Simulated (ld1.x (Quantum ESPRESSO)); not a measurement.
**Pseudopotential generation for Tm: ultrasoft, PBE**

Task: generate the file, and judge it by its errors in other configurations, its logarithmic derivatives, its ghosts and its cutoff.

Method: ld1.x (Quantum ESPRESSO) 7.5, PBE, scalar-relativistic.

**1. Starting point**

Typed settings, in words:

```json
{"element": "thulium (Tm, Z = 69)", "type": "ultrasoft", "frozen core": "[Kr] 4d10", "valence charge": "23", "reference configuration": "4f13 5s2 5p6 5d0 6s2 6p0", "partial waves": "5s (bound): rcut 1.60, rcutus 1.85 bohr; 6s (bound): rcut 1.60, rcutus 1.85 bohr; 5p (bound): rcut 2.05, rcutus 2.55 bohr; 6p (bound, empty): rcut 2.05, rcutus 2.55 bohr; 5d (bound, empty): rcut 3.60, rcutus 3.90 bohr; 5d channel at 3.6 Ry: rcut 3.60, rcutus 3.90 bohr; 4f (bound): rcut 1.15, rcutus 1.25 bohr; 4f channel at 1.75 Ry: rcut 1.15, rcutus 1.25 bohr", "local potential": "all-electron potential smoothed inside 3.30 bohr (lloc = -1)", "core correction": "a·sin(br)/r model core inside 0.65 bohr", "augmentation charge": "PSQ, radius 0.95 bohr"}
```

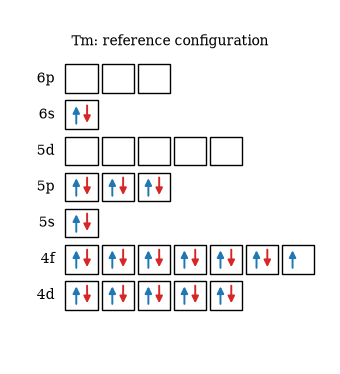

The outer shells as boxes. The arrows follow Hund's rule for the drawing; the calculation itself is spin-unpolarised.

An earlier all-electron run gives the scale for the radii.

All-electron outer shells of the reference configuration (PBE, scalar-relativistic, ld1.x):

| shell | level (eV) | outermost node (bohr) | outermost maximum (bohr) |
| --- | --- | --- | --- |
| 4p | -326.31 | 0.26 | 0.49 |
| 4d | -171.61 | 0.24 | 0.50 |
| 5s | -53.37 | 0.59 | 1.10 |
| 5p | -26.90 | 0.63 | 1.26 |
| 6s | -3.87 | 1.49 | 3.33 |
| 4f | -3.09 | – | 0.50 |
| 6p | -1.12 | 1.84 | 4.67 |
| 5d | -0.79 | 0.72 | 2.12 |

**2. Generation**

Tm.in reads:

```
 &input
   title='Tm', zed=69., rel=1, dft='PBE', iswitch=3,
   config='[Xe] 4f13 5d0 6s2 6p0',
   nld=4, rlderiv=4.25, eminld=-6.0, emaxld=5.0, deld=0.02
 /
 &inputp
   pseudotype=3, tm=.true., lloc=-1, rcloc=3.30,
   nlcc=.true., rcore=0.65,
   which_augfun='PSQ', rmatch_augfun=0.95,
   file_pseudopw='Tm.UPF', file_wfcaegen='ae.wfc', file_wfcncgen='nc.wfc', file_beta='beta', file_chi='chi', file_wfcusgen='us.wfc'
 /
8
5S  1  0   2.00   0.00  1.60  1.85  0.0
6S  2  0   2.00   0.00  1.60  1.85  0.0
5P  2  1   6.00   0.00  2.05  2.55  0.0
6P  3  1   0.00   0.00  2.05  2.55  0.0
5D  3  2   0.00   0.00  3.60  3.90  0.0
5D  3  2   0.00   3.60  3.60  3.90  0.0
4F  4  3  13.00   0.00  1.15  1.25  0.0
4F  4  3   0.00   1.75  1.15  1.25  0.0
 &test
   configts(1)='4f13 5s2 5p6 5d0 6s2 6p0'
 /
```

Started as:

```bash
ld1.x < Tm.in > Tm.out
```

What the program wrote to Tm.out (without the banner and most projector matrices):

```text
     Program LD1 v.7.5
     --------------------------- All-electron run ----------------------------

     Tm
     scalar relativistic calculation

     atomic number is 69.00
     dft =PBE   lsd =0 sic =0 latt =0  beta=0.20 tr2=1.0E-14
     Exchange-correlation= PBE
                           (   1   4   3   4   0   0   0)
     mesh =1269 r(mesh) = 101.07810 a.u. xmin = -7.00 dx = 0.01250
     1 Ry =  13.60569312 eV, c = 137.03599908

     n l     nl                  e(Ry)          e(Ha)          e(eV)
     1 0     1S 1( 2.00)     -4357.8710     -2178.9355    -59291.8555
     2 0     2S 1( 2.00)      -735.2324      -367.6162    -10003.3462
     2 1     2P 1( 6.00)      -649.0993      -324.5496     -8831.4458
     3 0     3S 1( 2.00)      -165.2394       -82.6197     -2248.1968
     3 1     3P 1( 6.00)      -139.1623       -69.5812     -1893.3997
     4 0     4S 1( 2.00)       -32.5497       -16.2749      -442.8614
     4 1     4P 1( 6.00)       -23.9831       -11.9915      -326.3060
     3 2     3D 1(10.00)      -106.9927       -53.4964     -1455.7104
     5 0     5S 1( 2.00)        -3.9229        -1.9615       -53.3744
     5 1     5P 1( 6.00)        -1.9771        -0.9886       -26.9003
     4 2     4D 1(10.00)       -12.6128        -6.3064      -171.6056
     4 3     4F 1(13.00)        -0.2272        -0.1136        -3.0906
     5 2     5D 1( 0.00)        -0.0579        -0.0290        -0.7884
     6 0     6S 1( 2.00)        -0.2847        -0.1424        -3.8741
     6 1     6P 1( 0.00)        -0.0823        -0.0411        -1.1196

     final scf error:  8.8E-15 reached in  29 iterations

     Etot =  -27134.947358 Ry,  -13567.473679 Ha, -369189.766667 eV

     Ekin =   29498.065845 Ry,   14749.032923 Ha,  401341.631609 eV
     Encl =  -66698.679213 Ry,  -33349.339606 Ha, -907481.761078 eV
     Eh   =   10635.946522 Ry,    5317.973261 Ha,  144709.424448 eV
     Exc  =    -570.280512 Ry,    -285.140256 Ha,   -7759.061647 eV

     normalization and overlap integrals

     s(1S/1S) =  1.000000  <r> =   0.0200  <r2> =    0.0005  r(max) =   0.0126
     s(2S/2S) =  1.000000  <r> =   0.0849  <r2> =    0.0085  r(max) =   0.0718
     s(2P/2P) =  1.000000  <r> =   0.0754  <r2> =    0.0069  r(max) =   0.0588
     s(3S/3S) =  1.000000  <r> =   0.2209  <r2> =    0.0558  r(max) =   0.2026
     s(3P/3P) =  1.000000  <r> =   0.2203  <r2> =    0.0562  r(max) =   0.2001
     s(4S/4S) =  1.000000  <r> =   0.4978  <r2> =    0.2798  r(max) =   0.4623
     s(4P/4P) =  1.000000  <r> =   0.5284  <r2> =    0.3178  r(max) =   0.4860
     s(3D/3D) =  1.000000  <r> =   0.1999  <r2> =    0.0469  r(max) =   0.1638
     s(5S/5S) =  1.000000  <r> =   1.2303  <r2> =    1.7071  r(max) =   1.0952
     s(5P/5P) =  1.000000  <r> =   1.4735  <r2> =    2.4818  r(max) =   1.2566
     s(4D/4D) =  1.000000  <r> =   0.5716  <r2> =    0.3795  r(max) =   0.4983
     s(4F/4F) =  1.000001  <r> =   0.8112  <r2> =    0.9293  r(max) =   0.4983
     s(5D/5D) =  1.000000  <r> =   3.7898  <r2> =   19.1453  r(max) =   2.1242
     s(6S/6S) =  1.000000  <r> =   3.9716  <r2> =   18.0393  r(max) =   3.3314
     s(6P/6P) =  1.000000  <r> =   5.8760  <r2> =   40.1292  r(max) =   4.6688

     ------------------------ End of All-electron run ------------------------

     --------------------- Generating US pseudopotential ---------------------

      Generating local potential from pseudized AE potential:
      Matching radius rcloc =   3.3000

      Local pseudo, rcloc= 3.290 Estimated cut-off energy=     2.19 Ry

      Computing core charge for nlcc:

       r > 0.66 : true rho core
       r < 0.66 : rho core = a sin(br)/r    a=  75.51  b=   3.90

      Integrated core pseudo-charge :  18.12
      Wfc-us  5S rcutus= 1.851  Estimated cut-off energy=    15.76 Ry
      Wfc-us  6S rcutus= 1.851  Estimated cut-off energy=    31.05 Ry
      Wfc-us  5P rcutus= 2.562  Estimated cut-off energy=    13.15 Ry
      Wfc-us  6P rcutus= 2.562  Estimated cut-off energy=    24.61 Ry
      Wfc-us  5D rcutus= 3.919  Estimated cut-off energy=     7.40 Ry
      Wfc-us  5D rcutus= 3.919  Estimated cut-off energy=    13.02 Ry
      Wfc-us  4F rcutus= 1.241  Estimated cut-off energy=   103.12 Ry
      Wfc-us  4F rcutus= 1.241  Estimated cut-off energy=   164.34 Ry

      Problem with multipole  5  2:  6  2 l3=  4      0.0000203

     Q pseudized with Bessel functions
     Expected ecutrho=     619.8123 due to l1=  3   l2=  3

     ------------------- End of pseudopotential generation -------------------

     [... the all-electron block is printed once more ...]


     Computing logarithmic derivative in   4.25104
     Computing logarithmic derivative in   4.25104
     Computing the partial wave expansion
     R is outside the sphere for l=    0 j= 0.00
     R is outside the sphere for l=    0 j= 0.00
     R is outside the sphere for l=    1 j= 0.00
     R is outside the sphere for l=    1 j= 0.00
     R is outside the sphere for l=    2 j= 0.00
     R is outside the sphere for l=    2 j= 0.00
     R is outside the sphere for l=    3 j= 0.00
     R is outside the sphere for l=    3 j= 0.00

     ---------------------- Testing the pseudopotential ----------------------

     Tm
     scalar relativistic calculation

     atomic number is 69.00   valence charge is 23.00
     dft =PBE   lsd =0 sic =0 latt =0  beta=0.20 tr2=1.0E-14
     mesh =1269 r(mesh) = 101.07810 xmin = -7.00 dx = 0.01250

     n l     nl             e AE (Ry)        e PS (Ry)    De AE-PS (Ry)
     4 3     4F   1(13.00)       -0.22716       -0.22713       -0.00003
     1 0     5S   1( 2.00)       -3.92295       -3.92292       -0.00003
     2 1     5P   1( 6.00)       -1.97713       -1.97711       -0.00002
     3 2     5D   1( 0.00)       -0.05795       -0.05794       -0.00001
     2 0     6S   1( 2.00)       -0.28474       -0.28474       -0.00000
     3 1     6P   1( 0.00)       -0.08229       -0.08229       -0.00000

     eps = 5.4E-15  iter = 12

     Etot =  -27134.947358 Ry,  -13567.473679 Ha, -369189.766667 eV
     Etotps =  -507.863878 Ry,    -253.931939 Ha,   -6909.840070 eV

     Ekin =     107.608899 Ry,      53.804449 Ha,    1464.093656 eV
     Encl =    -846.036254 Ry,    -423.018127 Ha,  -11510.909648 eV
     Ehrt =     433.031074 Ry,     216.515537 Ha,    5891.687905 eV
     Ecxc =    -119.116455 Ry,     -59.558227 Ha,   -1620.661930 eV
     (Ecc =     -58.778522 Ry,     -29.389261 Ha,    -799.722528 eV)
     Epseu=     -83.351142 Ry,     -41.675571 Ha,   -1134.050054 eV

     ---------------------- End of pseudopotential test ----------------------
```

Wall time 2.2 s (1 thread of Neoverse-V1, shared host). This counts the later configuration tests of the new file too.

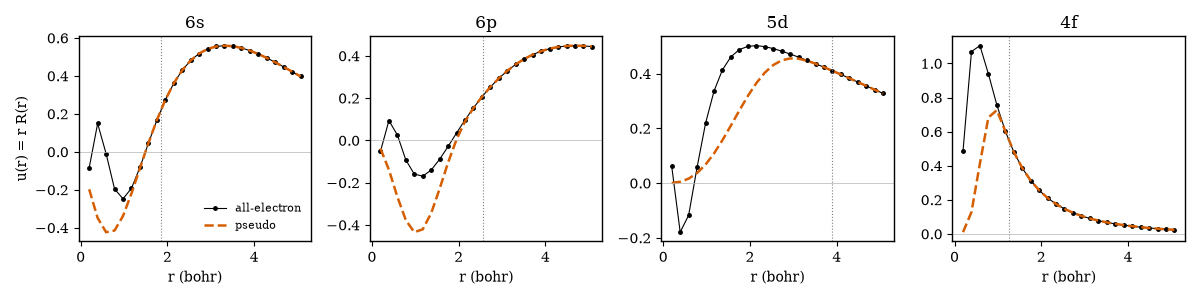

All-electron and pseudo partial waves (6s, 6p, 5d, 4f), with the matching radii dotted. The curves join 26 sampled radii, too few to resolve the innermost nodes.

**3. Configuration tests**

Tm.test.in reads:

```
 &input
   title='Tm', zed=69., rel=1, dft='PBE', iswitch=2,
   config='[Xe] 4f13 5d0 6s2 6p0'
 /
 &test
   file_pseudo='Tm.UPF', nconf=8,
   configts(1)='4f13 5s2 5p6 5d0 6s2 6p0',
   configts(2)='4f13 5s2 5p6 5d0 6s1 6p0',
   configts(3)='4f13 5s2 5p6 5d0 6s0 6p0',
   configts(4)='4f12 5s2 5p6 5d0 6s0 6p0',
   configts(5)='4f13 5s2 5p6 5d0 6s0 6p1',
   configts(6)='4f13 5s2 5p6 5d1 6s1 6p0',
   configts(7)='4f13 5s2 5p6 5d0 6s0 6p2',
   configts(8)='4f13 5s1 5p6 5d0 6s2 6p0'
 /
```

Started as:

```bash
ld1.x < Tm.test.in > Tm.test.out
```

Tm.test.out, the pseudopotential blocks, each with the warnings that came before it:

```text
     ---------------------- Testing the pseudopotential ----------------------

     Tm
     scalar relativistic calculation

     atomic number is 69.00   valence charge is 23.00
     dft =PBE   lsd =0 sic =0 latt =0  beta=0.20 tr2=1.0E-14
     mesh =1269 r(mesh) = 101.07810 xmin = -7.00 dx = 0.01250

     n l     nl             e AE (Ry)        e PS (Ry)    De AE-PS (Ry)
     4 3     4F   1(13.00)       -0.22716       -0.22713       -0.00003
     1 0     5S   1( 2.00)       -3.92295       -3.92292       -0.00003
     2 1     5P   1( 6.00)       -1.97713       -1.97711       -0.00002
     3 2     5D   1( 0.00)       -0.05795       -0.05794       -0.00001
     2 0     6S   1( 2.00)       -0.28474       -0.28474       -0.00000
     3 1     6P   1( 0.00)       -0.08229       -0.08229       -0.00000

     eps = 1.8E-15  iter = 12

     Etot =  -27134.947358 Ry,  -13567.473679 Ha, -369189.766667 eV
     Etotps =  -507.863876 Ry,    -253.931938 Ha,   -6909.840039 eV

     Ekin =     107.608901 Ry,      53.804450 Ha,    1464.093684 eV
     Encl =    -846.036254 Ry,    -423.018127 Ha,  -11510.909640 eV
     Ehrt =     433.031073 Ry,     216.515537 Ha,    5891.687898 eV
     Ecxc =    -119.116455 Ry,     -59.558227 Ha,   -1620.661930 eV
     (Ecc =     -58.778522 Ry,     -29.389261 Ha,    -799.722528 eV)
     Epseu=     -83.351141 Ry,     -41.675571 Ha,   -1134.050051 eV

     ---------------------- End of pseudopotential test ----------------------

     Warning: n=1, l=0 expected 0 nodes, found 1
     Warning: n=4, l=3 expected 0 nodes, found 1
     ---------------------- Testing the pseudopotential ----------------------

     Tm
     [...]
     n l     nl             e AE (Ry)        e PS (Ry)    De AE-PS (Ry)
     4 3     4F   1(13.00)       -0.71642       -0.71559       -0.00083
     1 0     5S   1( 2.00)       -4.41771       -4.41767       -0.00004
     2 1     5P   1( 6.00)       -2.47088       -2.47037       -0.00051
     3 2     5D   1( 0.00)       -0.48238       -0.47993       -0.00245
     2 0     6S   1( 1.00)       -0.67366       -0.67362       -0.00004
     3 1     6P   1( 0.00)       -0.40459       -0.40455       -0.00003

     eps = 7.4E-15  iter =  9

     Etot =  -27134.472786 Ry,  -13567.236393 Ha, -369183.309784 eV
     Etotps =  -507.389177 Ry,    -253.694589 Ha,   -6903.381441 eV
     dEtot_ae =       0.474572 Ry
     dEtot_ps =       0.474698 Ry,   Delta E=      -0.000126 Ry

     [...]
     ---------------------- End of pseudopotential test ----------------------

     ---------------------- Testing the pseudopotential ----------------------

     Tm
     [...]
     n l     nl             e AE (Ry)        e PS (Ry)    De AE-PS (Ry)
     4 3     4F   1(13.00)       -1.29020       -1.28842       -0.00178
     1 0     5S   1( 2.00)       -4.99841       -4.99846        0.00005
     2 1     5P   1( 6.00)       -3.04736       -3.04645       -0.00091
     3 2     5D   1( 0.00)       -0.98717       -0.97666       -0.01051  !
     2 0     6S   1( 0.00)       -1.10751       -1.10754        0.00003
     3 1     6P   1( 0.00)       -0.76244       -0.76254        0.00010

     eps = 8.3E-15  iter = 14

     Etot =  -27133.583487 Ry,  -13566.791744 Ha, -369171.210254 eV
     Etotps =  -506.499534 Ry,    -253.249767 Ha,   -6891.277232 eV
     dEtot_ae =       1.363871 Ry
     dEtot_ps =       1.364341 Ry,   Delta E=      -0.000470 Ry

     [...]
     ---------------------- End of pseudopotential test ----------------------
```

5 tests gave no usable energy difference (4f12 5s2 5p6 5d0 6s0 6p0; 4f13 5s2 5p6 5d0 6s0 6p1; 4f13 5s2 5p6 5d1 6s1 6p0; 4f13 5s2 5p6 5d0 6s0 6p2; others); the test run stopped with "negative rho".

The tests as a table, with energies relative to 4f13 5s2 5p6 5d0 6s2 6p0. A star marks tests that logged a warning.

```tsv
valence configuration	charge	ΔE all-electron (eV)	error AE − PS (meV)
4f13 5s2 5p6 5d0 6s1 6p0 *	+1	6.457	-1.7
4f13 5s2 5p6 5d0 6s0 6p0	+2	18.556	-6.4
```

**4. Does it scatter like the atom?**

Taken from the files of the generation run. The phase is arctan(r·u′/u) with u = r·R, unwrapped, with energies in Ry. A pole is an energy at which the radial function vanishes at the test radius. The pseudo phase is shifted by a multiple of π to meet the all-electron one at the reference energy. Levels narrower than the energy grid can be missing from the poles. The last column is the largest difference on the grid between −1 and +1 Ry.

```tsv
channel	radius (bohr)	reference (Ry)	poles AE	poles PS	window around the reference with phases within 0.05 rad (Ry)	largest difference near zero (rad)
s	4.25	-0.28	-3.93, 0.24, 3.31	-3.93, 0.24, 3.32	the whole range	0.000
p	4.25	-0.08	-1.96, 0.90, 4.23	-1.96, 0.91, 4.24	the whole range	0.000
d	4.25	-0.06	0.16, 2.24	0.20, 2.57	below 0.2	0.352
f	4.25	-0.23	-0.23, 1.73, 4.38	-0.23, 1.73, 4.54	below 2.7	0.007
```

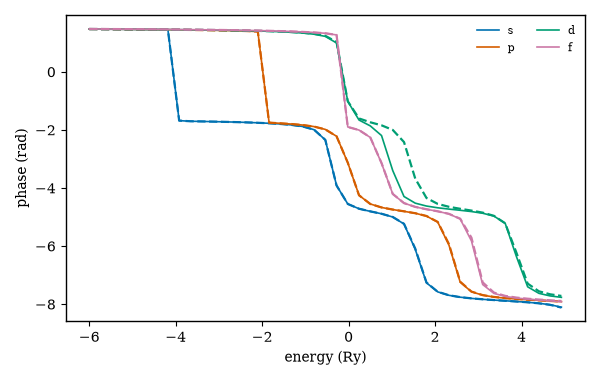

All-electron (solid) and pseudo (dashed) phases against energy.

**5. Plane-wave convergence, by spherical Bessel functions**

This step uses the generator's waves and projectors in a separate script. Basis: spherical Bessel functions vanishing at 20 bohr, q² up to the cutoff; potential fixed at the reference.

All-electron valence levels (Ry): 5s -3.9230, 6s -0.2847, 5p -1.9771, 6p -0.0823, 5d -0.0580, 4f -0.2272. The lowest levels of each channel (Ry) by cutoff; the last column sums, over occupied levels, occupation times the distance from the level at 400 Ry. A positive value at high cutoff is not a bound level.

```
cutoff (Ry)     s #1     s #2     p #1     p #2     d #1     f #1  Σ f·Δε (mRy)
          8  -3.8279  -0.2535  -1.9616  -0.0616  -0.0578   0.0971        4560.9
         18  -3.9225  -0.2827  -1.9769  -0.0807  -0.0579   0.0971        4221.4
         30  -3.9228  -0.2847  -1.9771  -0.0822  -0.0579   0.0970        4215.2
         50  -3.9230  -0.2848  -1.9771  -0.0822  -0.0579   0.0059        3029.9
         70  -3.9230  -0.2848  -1.9771  -0.0822  -0.0579  -0.1979         380.6
        110  -3.9230  -0.2848  -1.9771  -0.0822  -0.0579  -0.2257          19.4
        140  -3.9230  -0.2848  -1.9771  -0.0822  -0.0579  -0.2269           3.6
        160  -3.9230  -0.2848  -1.9771  -0.0822  -0.0579  -0.2270           2.5
        200  -3.9230  -0.2848  -1.9771  -0.0822  -0.0579  -0.2271           0.9
        260  -3.9230  -0.2848  -1.9771  -0.0822  -0.0579  -0.2271           0.4
        400  -3.9230  -0.2848  -1.9771  -0.0822  -0.0579  -0.2272           0.0
```

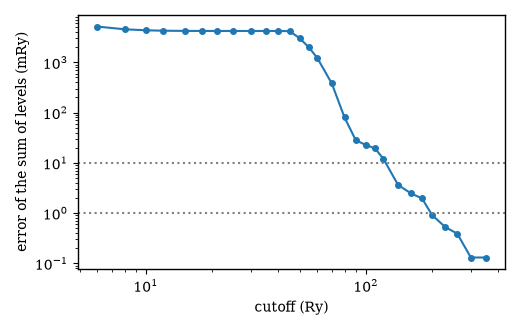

Occupation-weighted error of the valence levels against the cutoff; the dotted lines mark 10 and 1 mRy.

The sum stays within 10 mRy from 140 Ry and within 1 mRy from 200 Ry. The sum leaves out empty levels, which can need more. Ghost test: no level below the all-electron spectrum of its channel (s, p, d, f tested).

**6. Summary of results**

| quantity | value |
| --- | --- |
| cutoffs for 10 and 1 mRy, occupied levels | 140 Ry and 200 Ry |
| bound ghosts | none found |
| largest test error (AE − PS) | -6.4 meV, for 4f13 5s2 5p6 5d0 6s0 6p0 (5 tests unsolved) |
| largest phase difference near zero energy, channels read | 0.352 rad |
| lowest eigenvalue of the overlap (Bessel basis) | 0.082 (p) |
| density cutoff estimated by the generator | 620 Ry |

What this shows: By total energies transferability is good where solved: the largest error is 6.4 meV on 18.6 eV, for 4f13 5s2 5p6 5d0 6s0 6p0. The test run broke off, so later configurations gave nothing; the verdict rests on few tests. It counts as very hard, with 140 Ry needed at the looser tolerance. The slowest occupied level is 4f: taken alone it needs 120 Ry to come within 1 mRy, against 21 Ry for 6s. No bound ghost shows below the valence levels. Of the channels read, d scatters worst near zero energy, by up to 0.35 rad. All of this concerns the isolated atom, not yet a solid.
